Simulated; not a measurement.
## InF (SMILES [F][In]): the energy, rung by rung

InF has 2 atoms, charge 0, and is taken as a singlet. SMILES: `[F][In]`. The shape comes from GFN2-xTB, which is rough for such elements, and wasn't checked as a minimum.

```xyz
2

F     0.0000    0.0000    0.0000
In    0.0000    0.0000    2.0255
```

Each level gives the energy change with the F1–In2 bond stretched from 2.025 to 2.532 Å (eV). The values are calculated.

```json
{"level": "BLYP/STO-3G (restricted)", "kind": "GGA", "program": "unnamed code", "value (eV)": "2.25", "less FCI/STO-3G": "+0.19", "CPU time (all runs)": "2.3 s"}
{"level": "revPBE/STO-3G (restricted)", "kind": "GGA", "program": "unnamed code", "value (eV)": "2.16", "less FCI/STO-3G": "+0.10", "CPU time (all runs)": "2.3 s"}
{"level": "B3LYP/STO-3G (restricted)", "kind": "global hybrid", "program": "unnamed code", "value (eV)": "2.42", "less FCI/STO-3G": "+0.36", "CPU time (all runs)": "2.3 s"}
{"level": "BHLYP/STO-3G (restricted)", "kind": "global hybrid", "program": "unnamed code", "value (eV)": "2.57", "less FCI/STO-3G": "+0.51", "CPU time (all runs)": "2.3 s"}
{"level": "HSE06/STO-3G (restricted)", "kind": "range-separated hybrid", "program": "unnamed code", "value (eV)": "2.42", "less FCI/STO-3G": "+0.36", "CPU time (all runs)": "2.9 s"}
{"level": "wB97M-V/STO-3G (restricted)", "kind": "range-separated hybrid", "program": "unnamed code", "value (eV)": "2.61", "less FCI/STO-3G": "+0.55", "CPU time (all runs)": "23 s"}
{"level": "BCCD(T)/STO-3G (restricted)", "kind": "coupled cluster or CI", "program": "unnamed code", "value (eV)": "2.21", "less FCI/STO-3G": "+0.15", "CPU time (all runs)": "1.1 s"}
{"level": "CCSDT(Q)/STO-3G (restricted)", "kind": "coupled cluster or CI", "program": "unnamed code", "value (eV)": "2.03", "less FCI/STO-3G": "-0.03", "CPU time (all runs)": "1.8 s"}
{"level": "FCI/STO-3G", "kind": "exact in the basis", "program": "unnamed code", "value (eV)": "2.06", "less FCI/STO-3G": "0.00", "CPU time (all runs)": "1.9 s"}
```

FCI/STO-3G is exact within its basis and frozen core, so for wave-function methods in that basis the difference is their error; functionals converge differently with the basis, so for them it is only a difference. All-electron rows without a relativistic Hamiltonian named are non-relativistic. The first shape isn't each level's own minimum. The values span 2.03 to 2.61 eV. All rows use very small basis sets, so even the best lies far from the true value. In the correlated wave-function rows the outer d shell of In is correlated, in sets not made for it. Times are those of the runs behind each value, whatever else they computed, on shared processors: orders of magnitude only.

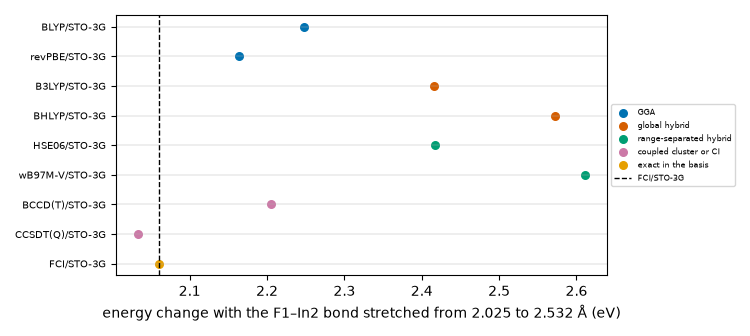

The values of the table, level by level.

Hardware used for the timed runs behind this: one thread of Arm Neoverse V2. The hosts were shared, and the program was a development build.
